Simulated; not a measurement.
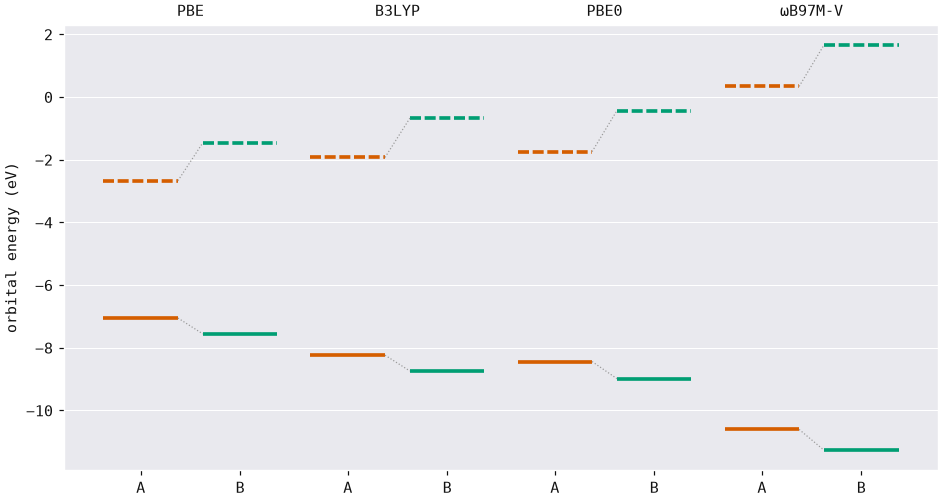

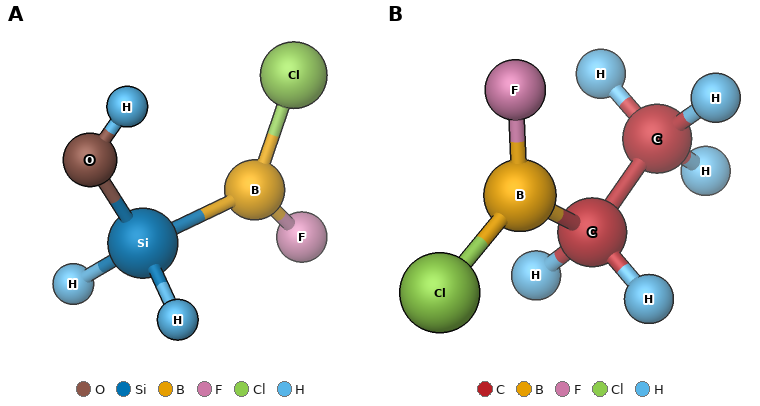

One change: A, BSiH₃OClF (SMILES O[SiH2]B(F)Cl), becomes B, C₂H₅BClF (SMILES CCB(F)Cl). SiH₃O (bound through Si) on B is replaced by C₂H₅. HOMO (solid) and LUMO (dashed) computed in def2-TZVPP at PBE0-D4/def2-TZVP geometries, both minima by their frequencies, gas phase. Empty levels above zero depend strongly on the basis.

### What does the change do to HOMO and LUMO?

PBE: the HOMO falls by 0.51 eV, the LUMO rises by 1.21 eV, and the separation goes from 4.38 to 6.10 eV. B3LYP: the HOMO falls by 0.50 eV, the LUMO rises by 1.25 eV, and the separation goes from 6.31 to 8.07 eV. PBE0: the HOMO falls by 0.55 eV, the LUMO rises by 1.31 eV, and the separation goes from 6.70 to 8.55 eV. ωB97M-V: the HOMO falls by 0.66 eV, the LUMO rises by 1.32 eV, and the separation goes from 10.94 to 12.93 eV.

### Do the functionals agree on the effect?

They agree on the direction for both levels; the HOMO shift lies between −0.66 and −0.50 eV and the LUMO shift between 1.21 and 1.32 eV, while the separations themselves differ by up to 6.8 eV between functionals.

Note: one conformer of each flexible molecule.
